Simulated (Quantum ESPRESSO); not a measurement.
# Carriers in InGa3P4 (ordered alloy, x = 0.75, cubic ordering, run in its primitive cell, cell built by hand)

How do electrons and holes move in InGa3P4 (ordered alloy, x = 0.75, cubic ordering, run in its primitive cell, cell built by hand)? Find the band edges, their curvature and the transport coefficients against doping.

Calculated with Quantum ESPRESSO 7.5; DFT PBEsol, scalar-relativistic, plane waves, GBRV ultrasoft pseudopotentials.

The structure was built from a prototype and need not be the compound's stable phase.

**1. Set-up**

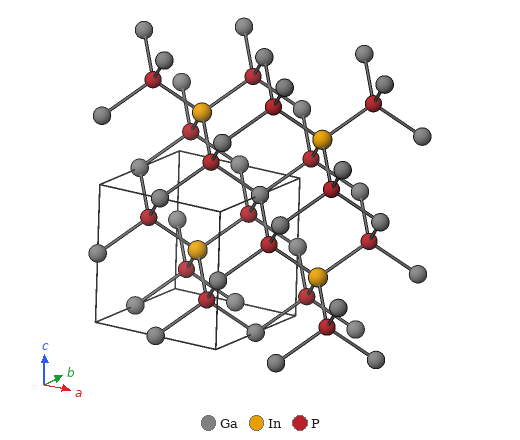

Start, viewed from a free direction; gallium grey, indium orange, phosphorus red. 2×1×2 cells are drawn. Some periodic images of atoms are drawn too.

**2. A first look on a coarse mesh**

A cheap first run: it tells metal from semiconductor and sets the mesh and the occupations of what follows.

probe.in

```
 &control
    calculation='scf',
    prefix='x',
    outdir='./tmp',
    pseudo_dir='./pseudo',
    tprnfor=.true.,
    tstress=.true.,
    verbosity='high',
 /
 &system
    ibrav=0,
    nat=8,
    ntyp=3,
    ecutwfc=45.0,
    ecutrho=270.0,
    occupations='smearing',
    smearing='gaussian',
    degauss=0.01,
 /
 &electrons
    conv_thr=1.0d-07,
    mixing_beta=0.7,
    electron_maxstep=100,
 /
ATOMIC_SPECIES
 Ga     69.7230  Ga.upf
 In    114.8180  In.upf
 P      30.9738  P.upf
CELL_PARAMETERS angstrom
     5.555500000    0.000000000    0.000000000
     0.000000000    5.555500000    0.000000000
     0.000000000    0.000000000    5.555500000
ATOMIC_POSITIONS crystal
 Ga     0.000000000   0.000000000   0.500000000
 Ga     0.000000000   0.500000000   0.000000000
 Ga     0.500000000   0.000000000   0.000000000
 In     0.500000000   0.500000000   0.500000000
 P      0.250000000   0.250000000   0.750000000
 P      0.250000000   0.750000000   0.250000000
 P      0.750000000   0.250000000   0.250000000
 P      0.750000000   0.750000000   0.750000000
K_POINTS automatic
 4 4 4 0 0 0
```

Command:

```sh
OMP_NUM_THREADS=1 mpirun -n 4 pw.x -nk 4 -in probe.in > probe.out
```

Log:

```text
Program PWSCF v.7.5

     This program is part of the open-source Quantum ESPRESSO suite
     for quantum simulation of materials; please cite
         "P. Giannozzi et al., J. Phys.:Condens. Matter 21 395502 (2009);
         "P. Giannozzi et al., J. Phys.:Condens. Matter 29 465901 (2017);
         "P. Giannozzi et al., J. Chem. Phys. 152 154105 (2020);
     in publications or presentations arising from this work. More details at

     Message from routine setup:
     using ibrav=0 with symmetry is DISCOURAGED, use correct ibrav instead

     G-vector sticks info
     --------------------
     sticks:   dense  smooth     PW     G-vecs:    dense   smooth      PW
     Sum        2361    1581    457                86551    47257    7249

     Using Slab Decomposition

     bravais-lattice index     =            0
     lattice parameter (alat)  =      10.4984  a.u.
     unit-cell volume          =    1157.0871 (a.u.)^3
     number of atoms/cell      =            8
     number of atomic types    =            3
     number of electrons       =        90.00
     number of Kohn-Sham states=           54
     kinetic-energy cutoff     =      45.0000  Ry
     charge density cutoff     =     270.0000  Ry
     scf convergence threshold =      1.0E-07
     mixing beta               =       0.7000
     number of iterations used =            8  plain     mixing
     Exchange-correlation= SLA  PW   PSX  PSC
                           (   1   4  10   8   0   0   0)

     celldm(1)=  10.498373  celldm(2)=   0.000000  celldm(3)=   0.000000
     celldm(4)=   0.000000  celldm(5)=   0.000000  celldm(6)=   0.000000

     crystal axes: (cart. coord. in units of alat)
               a(1) = (   1.000000   0.000000   0.000000 )
               a(2) = (   0.000000   1.000000   0.000000 )
               a(3) = (   0.000000   0.000000   1.000000 )

     reciprocal axes: (cart. coord. in units 2 pi/alat)
               b(1) = (  1.000000  0.000000  0.000000 )
               b(2) = (  0.000000  1.000000  0.000000 )
               b(3) = (  0.000000  0.000000  1.000000 )

     PseudoPot. # 1 for Ga read from file:
     ./pseudo/Ga.upf
     Pseudo is Ultrasoft + core correction, Zval = 19.0
     Using radial grid of  871 points,  6 beta functions with:
                l(1) =   0
                l(2) =   0
                l(3) =   1
                l(4) =   1
                l(5) =   2
                l(6) =   2
     Q(r) pseudized with  8 coefficients,  rinner =    1.250   1.250   1.250
                                                       1.250   1.250

     PseudoPot. # 2 for In read from file:
     ./pseudo/In.upf
     Pseudo is Ultrasoft + core correction, Zval = 13.0
     Using radial grid of  889 points,  6 beta functions with:
                l(1) =   0
                l(2) =   0
                l(3) =   1
                l(4) =   1
                l(5) =   2
                l(6) =   2
     Q(r) pseudized with  6 coefficients,  rinner =    1.400   1.400   1.400
                                                       1.400   1.400

     PseudoPot. # 3 for P  read from file:
     ./pseudo/P.upf
     Pseudo is Ultrasoft + core correction, Zval =  5.0
     Using radial grid of  903 points,  6 beta functions with:
                l(1) =   0
                l(2) =   0
                l(3) =   1
                l(4) =   1
                l(5) =   2
                l(6) =   2
     Q(r) pseudized with  8 coefficients,  rinner =    1.300   1.300   1.300
                                                       1.300   1.300

     atomic species   valence    mass     pseudopotential
     Ga               19.00    69.72300     Ga( 1.00)
     In               13.00   114.81800     In( 1.00)
     P                 5.00    30.97380     P ( 1.00)

     24 Sym. Ops. (no inversion) found

                                    s                        frac. trans.

      isym =  1     identity

 cryst.   s( 1) = (     1          0          0      )
                  (     0          1          0      )
                  (     0          0          1      )

 cart.    s( 1) = (  1.0000000  0.0000000  0.0000000 )
                  (  0.0000000  1.0000000  0.0000000 )
                  (  0.0000000  0.0000000  1.0000000 )

      isym =  2     180 deg rotation - cart. axis [0,0,1]

 cryst.   s( 2) = (    -1          0          0      )
                  (     0         -1          0      )
                  (     0          0          1      )

 cart.    s( 2) = ( -1.0000000  0.0000000  0.0000000 )
                  (  0.0000000 -1.0000000  0.0000000 )
                  (  0.0000000  0.0000000  1.0000000 )

      isym =  3     180 deg rotation - cart. axis [0,1,0]

 cryst.   s( 3) = (    -1          0          0      )
                  (     0          1          0      )
                  (     0          0         -1      )

 cart.    s( 3) = ( -1.0000000  0.0000000  0.0000000 )
                  (  0.0000000  1.0000000  0.0000000 )
                  (  0.0000000  0.0000000 -1.0000000 )

      isym =  4     180 deg rotation - cart. axis [1,0,0]

 cryst.   s( 4) = (     1          0          0      )
                  (     0         -1          0      )
                  (     0          0         -1      )

 cart.    s( 4) = (  1.0000000  0.0000000  0.0000000 )
                  (  0.0000000 -1.0000000  0.0000000 )
                  (  0.0000000  0.0000000 -1.0000000 )

      isym =  5     120 deg rotation - cart. axis [-1,-1,-1]

 cryst.   s( 5) = (     0          0          1      )
[...]
cart.    s( 5) = (  0.0000000  1.0000000  0.0000000 )
[...]
isym =  6     120 deg rotation - cart. axis [-1,1,1]

 cryst.   s( 6) = (     0          0         -1      )
[...]
cart.    s( 6) = (  0.0000000 -1.0000000  0.0000000 )
[...]
isym =  7     120 deg rotation - cart. axis [1,1,-1]

 cryst.   s( 7) = (     0          0         -1      )
[...]
cart.    s( 7) = (  0.0000000  1.0000000  0.0000000 )
[...]
isym =  8     120 deg rotation - cart. axis [1,-1,1]

 cryst.   s( 8) = (     0          0          1      )
[...]
cart.    s( 8) = (  0.0000000 -1.0000000  0.0000000 )
[...]
isym =  9     120 deg rotation - cart. axis [1,1,1]

 cryst.   s( 9) = (     0          1          0      )
[...]
cart.    s( 9) = (  0.0000000  0.0000000  1.0000000 )
[...]
isym = 10     120 deg rotation - cart. axis [-1,1,-1]

[...]
0.0000   0.0000   0.0000   0.0000   0.0000   0.0000

          k = 0.0000 0.2500 0.2500 (  5914 PWs)   bands (ev):

[...]
10.3829  10.6861  10.9061  11.6015  11.7828  12.0797

     occupation numbers
[...]
0.0000   0.0000   0.0000   0.0000   0.0000   0.0000

          k = 0.0000 0.2500-0.5000 (  5900 PWs)   bands (ev):

[...]
10.9925  11.3157  11.3347  12.5089  12.6825  12.7391

     occupation numbers
[...]
0.0000   0.0000   0.0000   0.0000   0.0000   0.0000

          k = 0.0000-0.5000-0.5000 (  5912 PWs)   bands (ev):

[...]
10.8592  12.6694  12.6694  12.9071  12.9215  13.0524

     occupation numbers
[...]
0.0000   0.0000   0.0000   0.0000   0.0000   0.0000

          k = 0.2500 0.2500 0.2500 (  5881 PWs)   bands (ev):

[...]
10.0954  11.9817  11.9817  12.1314  12.1314  12.3833

     occupation numbers
[...]
0.0000   0.0000   0.0000   0.0000   0.0000   0.0000

          k = 0.2500 0.2500-0.5000 (  5904 PWs)   bands (ev):

[...]
11.0325  11.5411  11.5609  11.7411  11.8121  12.9116

     occupation numbers
[...]
0.0000   0.0000   0.0000   0.0000   0.0000   0.0000

          k = 0.2500-0.5000-0.5000 (  5940 PWs)   bands (ev):

[...]
10.4898  11.8921  11.8921  12.0560  12.1032  12.3990

     occupation numbers
[...]
0.0000   0.0000   0.0000   0.0000   0.0000   0.0000

          k =-0.5000-0.5000-0.5000 (  5904 PWs)   bands (ev):

[...]
-2.7618   0.9219   0.9219   0.9219   1.1634   6.2581   6.2581   6.2581
     6.3462   6.3462   6.4707   6.4707   6.4707   8.7502   8.7502   8.7502
     9.6022  11.9713  11.9713  11.9713  12.0912  12.0913

     occupation numbers
     1.0000   1.0000   1.0000   1.0000   1.0000   1.0000   1.0000   1.0000
     1.0000   1.0000   1.0000   1.0000   1.0000   1.0000   1.0000   1.0000
     1.0000   1.0000   1.0000   1.0000   1.0000   1.0000   1.0000   1.0000
     1.0000   1.0000   1.0000   1.0000   1.0000   1.0000   1.0000   1.0000
     1.0000   1.0000   1.0000   1.0000   1.0000   1.0000   1.0000   1.0000
     1.0000   1.0000   1.0000   1.0000   1.0000   0.0000   0.0000   0.0000
     0.0000   0.0000   0.0000   0.0000   0.0000   0.0000

     the Fermi energy is     8.1269 ev

!    total energy              =   -1440.25561351 Ry
     estimated scf accuracy    <          4.5E-10 Ry
     smearing contrib. (-TS)   =      -0.00000000 Ry
     internal energy E=F+TS    =   -1440.25561351 Ry

     The total energy is F=E-TS. E is the sum of the following terms:
     one-electron contribution =   -1267.88643748 Ry
     hartree contribution      =     670.55041171 Ry
     xc contribution           =    -204.99444750 Ry
     ewald contribution        =    -637.92514024 Ry

     convergence has been achieved in  14 iterations

     Forces acting on atoms (cartesian axes, Ry/au):

     atom    1 type  1   force =     0.00000000    0.00000000    0.00000000
     atom    2 type  1   force =     0.00000000    0.00000000    0.00000000
     atom    3 type  1   force =     0.00000000    0.00000000    0.00000000
     atom    4 type  2   force =     0.00000000    0.00000000    0.00000000
     atom    5 type  3   force =    -0.03505301   -0.03505301    0.03505301
     atom    6 type  3   force =    -0.03505301    0.03505301   -0.03505301
     atom    7 type  3   force =     0.03505301   -0.03505301   -0.03505301
     atom    8 type  3   force =     0.03505301    0.03505301    0.03505301
     The non-local contrib.  to forces
     atom    1 type  1   force =     0.00000000    0.00000000    0.00000000
     atom    2 type  1   force =     0.00000000    0.00000000    0.00000000
     atom    3 type  1   force =     0.00000000    0.00000000    0.00000000
     atom    4 type  2   force =     0.00000000    0.00000000    0.00000000
     atom    5 type  3   force =    -0.03012334   -0.03012334    0.03012334
     atom    6 type  3   force =    -0.03012334    0.03012334   -0.03012334
     atom    7 type  3   force =     0.03012334   -0.03012334   -0.03012334
     atom    8 type  3   force =     0.03012334    0.03012334    0.03012334
     The ionic contribution  to forces
[...]
The local contribution  to forces
[...]
The core correction contribution to forces
[...]
The Hubbard contrib.    to forces
[...]
The SCF correction term to forces
     atom    1 type  1   force =     0.00000000   -0.00000000   -0.00000000
     atom    2 type  1   force =     0.00000000   -0.00000000    0.00000000
     atom    3 type  1   force =     0.00000000   -0.00000000   -0.00000000
     atom    4 type  2   force =     0.00000000    0.00000000   -0.00000000
     atom    5 type  3   force =    -0.00000511   -0.00000511    0.00000511
     atom    6 type  3   force =    -0.00000511    0.00000511   -0.00000511
     atom    7 type  3   force =     0.00000511   -0.00000511   -0.00000511
     atom    8 type  3   force =     0.00000511    0.00000511    0.00000511

     Total force =     0.121427     Total SCF correction =     0.000018

     Computing stress (Cartesian axis) and pressure

          total   stress  (Ry/bohr**3)                   (kbar)     P=        0.68
   0.00000465   0.00000000   0.00000000            0.68        0.00        0.00
   0.00000000   0.00000465   0.00000000            0.00        0.68        0.00
   0.00000000   0.00000000   0.00000465            0.00        0.00        0.68

     kinetic stress (kbar)  10577.31      0.00      0.00
                                0.00  10577.31      0.00
                                0.00      0.00  10577.31

     local   stress (kbar)  -9703.16     -0.00     -0.00
                               -0.00  -9703.16     -0.00
                               -0.00     -0.00  -9703.16

     nonloc. stress (kbar)   4417.00      0.00      0.00
                                0.00   4417.00      0.00
                                0.00      0.00   4417.00

     hartree stress (kbar)  28416.58      0.00      0.00
                                0.00  28416.58      0.00
                                0.00      0.00  28416.58

     exc-cor stress (kbar)    206.80     -0.00     -0.00
                               -0.00    206.80     -0.00
                               -0.00     -0.00    206.80

     corecor stress (kbar)  -6879.86      0.00     -0.00
                                0.00  -6879.86     -0.00
                               -0.00     -0.00  -6879.86

     ewald   stress (kbar) -27033.99     -0.00     -0.00
                               -0.00 -27033.99     -0.00
                               -0.00     -0.00 -27033.99

     hubbard stress (kbar)      0.00      0.00      0.00
                                0.00      0.00      0.00
                                0.00      0.00      0.00

     DFT-D   stress (kbar)      0.00      0.00      0.00
[...]
XDM     stress (kbar)      0.00      0.00      0.00
[...]
dft-nl  stress (kbar)      0.00      0.00      0.00
                                0.00      0.00      0.00
                                0.00      0.00      0.00

     TS-vdW  stress (kbar)      0.00      0.00      0.00
                                0.00      0.00      0.00
                                0.00      0.00      0.00

     MDB     stress (kbar)      0.00      0.00      0.00
                                0.00      0.00      0.00
                                0.00      0.00      0.00

     3D-RISM stress (kbar)      0.00      0.00      0.00
                                0.00      0.00      0.00
                                0.00      0.00      0.00

     Writing all to output data dir ./tmp/x.save/ :
     XML data file, charge density, pseudopotentials, collected wavefunctions

   JOB DONE.
```

The job ended after 43 s (4 MPI ranks of Intel Xeon Platinum 8488C (Sapphire Rapids), shared host; peak memory 0.2 GiB).

Numbers from this step:

```yaml
free_energy: -19595.6759 eV
energy_per_atom: -2449.4595 eV
volume_per_atom: 21.43 Å³
pressure: 0.068 GPa
gap_on_the_ground_state_mesh: 1.246 eV
```

Force by atom:

```csv
atom,x (eV/Å),y (eV/Å),z (eV/Å),size
Ga1,0.00,0.00,0.00,0.00
Ga2,0.00,0.00,0.00,0.00
Ga3,0.00,0.00,0.00,0.00
In4,0.00,0.00,0.00,0.00
P5,-0.90,-0.90,0.90,1.56
P6,-0.90,0.90,-0.90,1.56
P7,0.90,-0.90,-0.90,1.56
P8,0.90,0.90,0.90,1.56
```

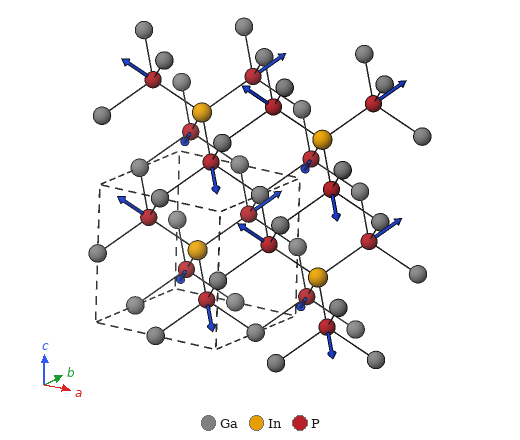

Force as arrows, the longest 1.56 eV/Å. 2×1×2 cells are drawn. Some periodic images of atoms are drawn too.

The cell starts near rest (0.1 GPa), and the mesh shows a gap of 1.25 eV.

(Continued in part 2 of 7.)

[Launcher and loader lines and one remark on files are left out of these logs.]

[Logs are printed without paths, hosts, clocks, repeated set-up lines and the standing remarks that a program may print on its own settings, such as how far it seeks lower states.]

[Hosts, paths, dates, database ids (printed as entryN), source tags and the programs' standing remarks are cut or masked in the printed files.]
